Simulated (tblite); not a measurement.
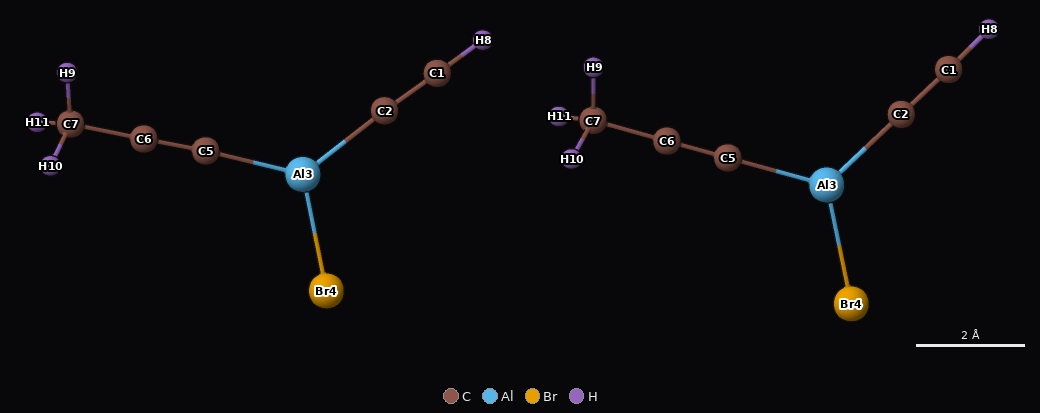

Two geometries of C5H4AlBr, drawn at one scale. One is the start of a relaxation, the other its converged end. The picture is a ball-and-stick view, seen at a tilt.

These are results of GFN2-xTB geometry optimisation, gas phase in tblite, not measurements. 

Which geometry has the lower energy?

The left one is the relaxed one. The energy falls by 0.187 eV in 78 geometry steps. H8 moves most after the best rigid fit: 0.33 Å. By element the largest moves are H 0.33 Å, Br 0.30 Å, Al 0.22 Å, C 0.18 Å. Some distances before and after: Al3–Br4 2.363 → 2.264 Å, C7–H9 1.132 → 1.090 Å, Al3–C5 1.962 → 1.925 Å, C6–C7 1.470 → 1.444 Å. Bond angles that change, for instance: C2–Al3–C5 121.5° → 128.2°, H9–C7–H10 104.7° → 109.0°, C2–Al3–Br4 118.7° → 115.1°.

Run time: the GFN2-xTB geometry optimisation behind this (11 atoms in its input) took 0.81 s of wall time on one thread of Arm Neoverse N1, with a peak memory of 0.18 GiB. The host was shared with other jobs.
